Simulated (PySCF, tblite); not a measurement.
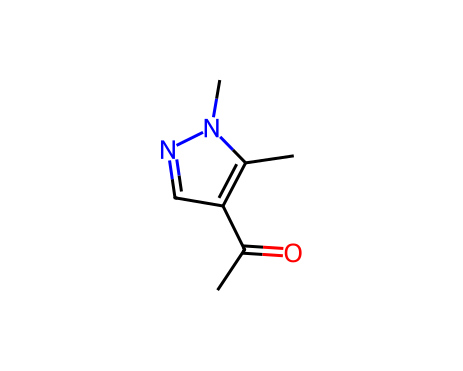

Give its SMILES.

CC(=O)c1cnn(C)c1C

What is the molecular formula?

C7H10N2O.

The parts below concern this one geometry. Atoms keep their numbers from picture to picture. The geometry was computed by an optimisation with GFN2-xTB. A GFN2-xTB frequency run at this geometry shows a minimum.

**NMR shielding**

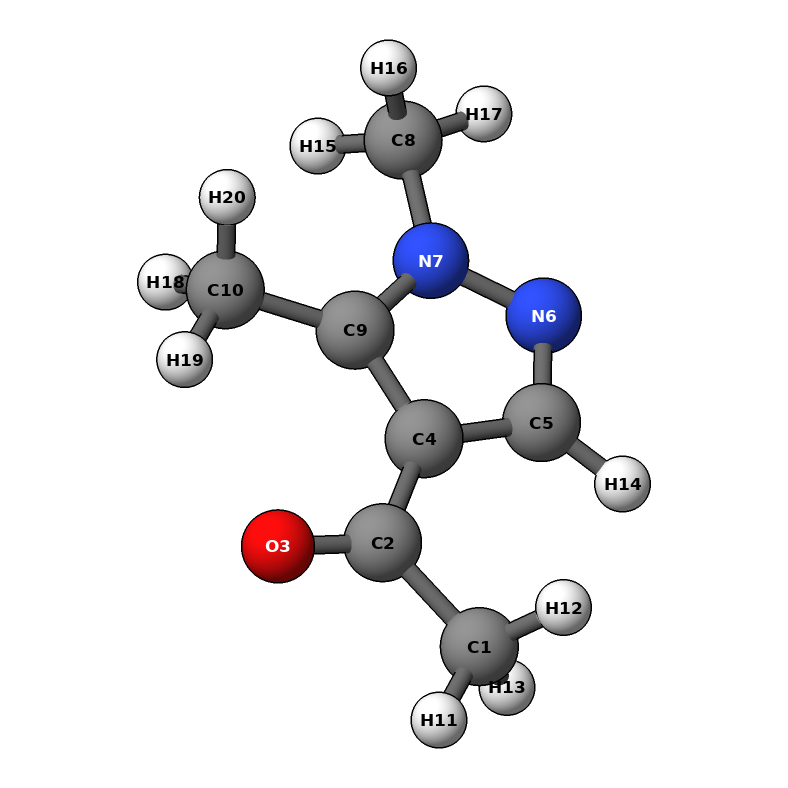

A GFN2-xTB frequency run at this geometry shows a minimum. Method: GIAO PBE0/pcSseg-1 NMR shielding, non-relativistic, gas phase (PySCF 2.14.0). Principal shieldings σ11 ≤ σ22 ≤ σ33, span Ω = σ33 − σ11, skew κ = 3(σiso − σ22)/Ω.

Which N atom has the most anisotropic shielding?

N6, with a span of 421 ppm.

Give the shielding tensors of the N atoms.

```json
{"atom": "N6", "σ11": "−285.2", "σ22": "−82.8", "σ33": "135.6", "σiso": "−77.5", "Ω": "420.9", "κ": "0.04"}
{"atom": "N7", "σ11": "−88.7", "σ22": "77.2", "σ33": "120.8", "σiso": "36.4", "Ω": "209.5", "κ": "−0.58"}
```

Shieldings and span in ppm.

**Electronic properties**

A GFN2-xTB frequency run at this geometry shows a minimum. Level of theory: PBE0/pcSseg-1, gas phase (PySCF 2.14.0).

Give the dipole moment at this level.

2.55 D.

Give the HOMO energy (Kohn–Sham orbital) at this level.

−7.10 eV.

Estimate the HOMO–LUMO gap.

6.24 eV.

**Bond orders**

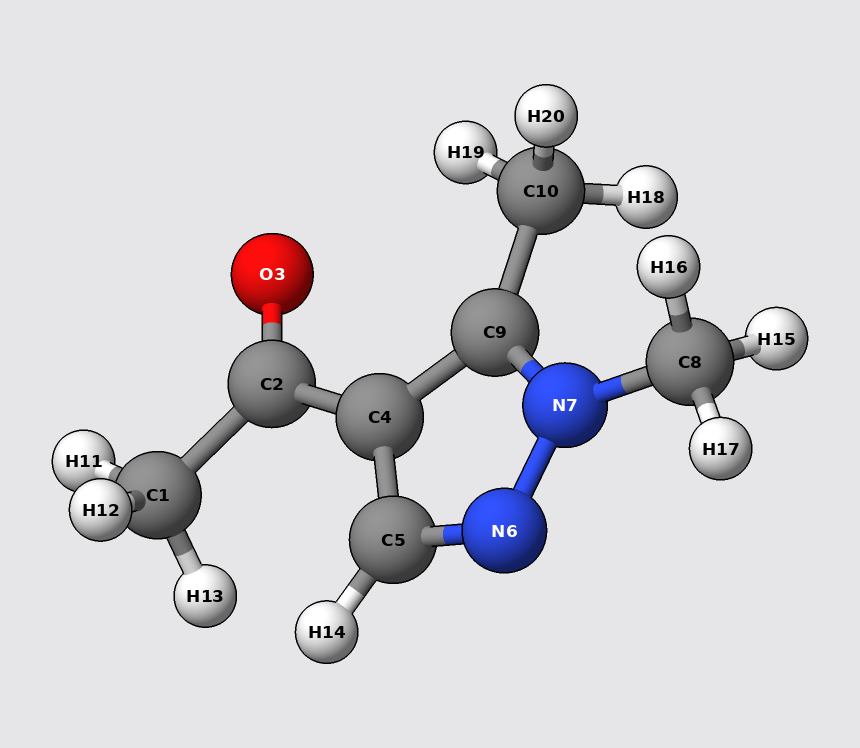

Every bond is drawn as one stick. A GFN2-xTB frequency run at this geometry shows a minimum. Method: PBE0/pcSseg-1 (PySCF 2.14.0).

Which bond between heavy atoms has the highest Mayer bond order?

C2–O3, 1.95, at a length of 1.215 Å.

List the Mayer bond orders of C1–C2, C2–O3, C2–C4, C4–C5, C4–C9, C5–N6, N6–N7, N7–C8, N7–C9, C9–C10 (bonds between heavy atoms, one of each equivalent set). Atoms whose distances differ by more than 0.02 Å in this geometry are listed apart.

| bond | Mayer order | length (Å) |
| --- | --- | --- |
| C1–C2 | 1.05 | 1.511 |
| C2–O3 | 1.95 | 1.215 |
| C2–C4 | 0.98 | 1.457 |
| C4–C5 | 1.32 | 1.414 |
| C4–C9 | 1.27 | 1.398 |
| C5–N6 | 1.57 | 1.312 |
| N6–N7 | 1.19 | 1.338 |
| N7–C8 | 0.92 | 1.433 |
| N7–C9 | 1.05 | 1.344 |
| C9–C10 | 1.11 | 1.480 |

Wall times with 20 atoms in the input: PBE0/pcSseg-1 NMR shielding in PySCF, 35 s, on one thread of Arm Neoverse V2. The hosts were shared, so the times are rough.
